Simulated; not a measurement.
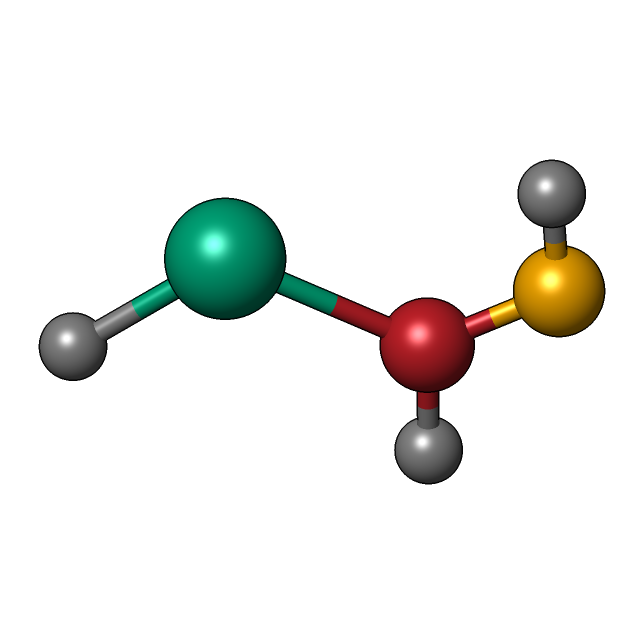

Ball-and-stick drawing of a structure. Colours: nitrogen orange, carbon red, aluminium teal, hydrogen grey.

The species is neutral and a spin doublet. The geometry was computed by an optimisation with PBE0-D4/def2-TZVP. No frequency run is at hand to confirm it as a minimum.

**Give the formula.**

CH₃AlN, 6 atoms: 1 carbon, 3 hydrogen, 1 aluminium and 1 nitrogen.

**Count the bonded pairs by element.**

1 C–N, 1 C–Al, 1 N–H, 1 C–H, 1 Al–H. Sticks follow a distance rule.

**Which point group does it belong to?**

Cs.

The parts below concern this one geometry. Atoms keep their numbers from picture to picture.

Geometry

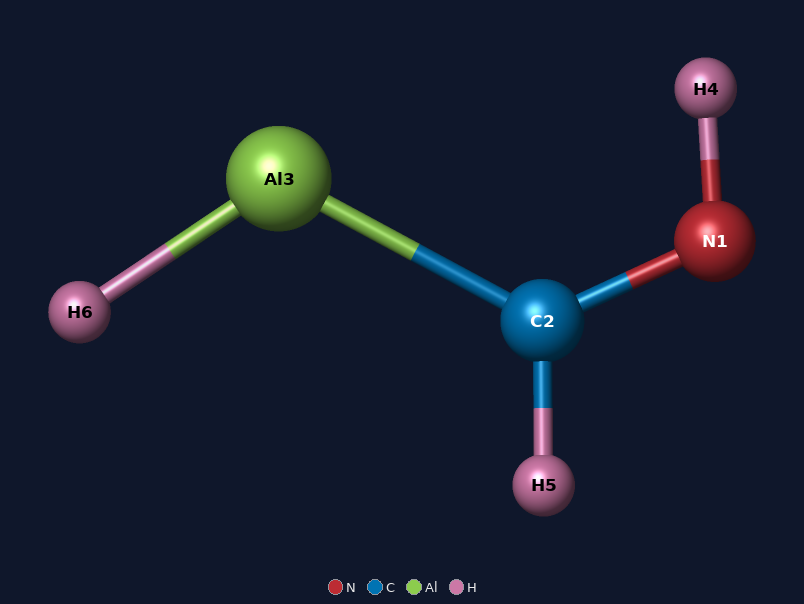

Atoms carry their numbers in the input. No frequency run is at hand to confirm it as a minimum.

Give the bond lengths.

```tsv
bond	length (Å)
N1–C2	1.273
N1–H4	1.024
C2–Al3	2.006
C2–H5	1.102
Al3–H6	1.605
```

Electronic properties

No frequency run is at hand to confirm it as a minimum. Level of theory: UHF-CCSD(T), frozen core/def2-TZVPP.

**Give the T1 diagnostic at this level.**

0.030.

**Give the ⟨S²⟩ of the determinant at this level.**

0.831.

Dipole moment

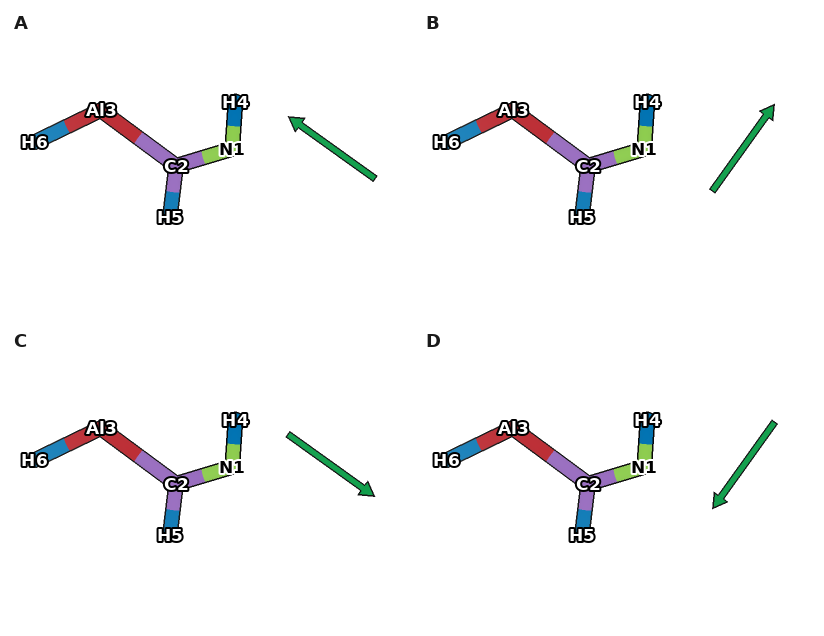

The same molecule four times, each with an arrow. No frequency run is at hand to confirm it as a minimum. Level of theory: UKS PBE0-D4/def2-TZVP.

**Which arrow points along the dipole moment, from the negative to the positive end?**

A. The dipole moment is 1.67 D; it points from the side of N1 to the side of H6 (the outermost atoms at the two ends).

Charges

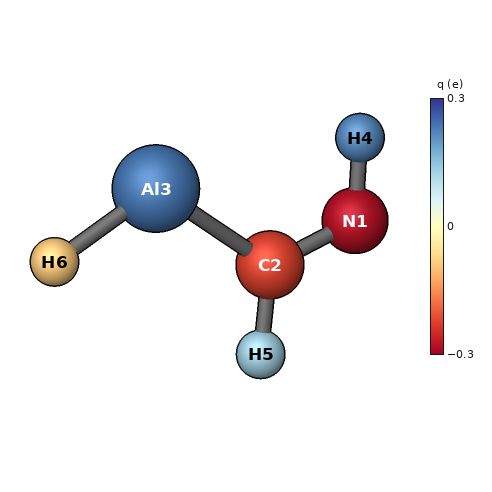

Atoms are coloured by their Mulliken charges. No frequency run is at hand to confirm it as a minimum. Properties computed with UKS PBE0-D4/def2-TZVP.

Give the Mulliken charges atom by atom.

```tsv
atom	value (e)
N1	−0.28
C2	−0.22
Al3	0.23
H4	0.21
H5	0.13
H6	−0.08
```

Mulliken values depend strongly on the basis set and can even reverse the polarity of a bond.

Wall time of the runs with 6 atoms in the input: PBE0-D4/def2-TZVP, 21 s; CCSD(T)/def2-TZVPP, 33 s. They ran on 2 threads of Arm Neoverse V2. Launch command: `dft run in.yaml --threads 2 --pin off --events-out ev --progress --plain --max-ram 4352MiB`. Each time covers all that its run computed. The hosts were shared with other jobs. The program was a development build.
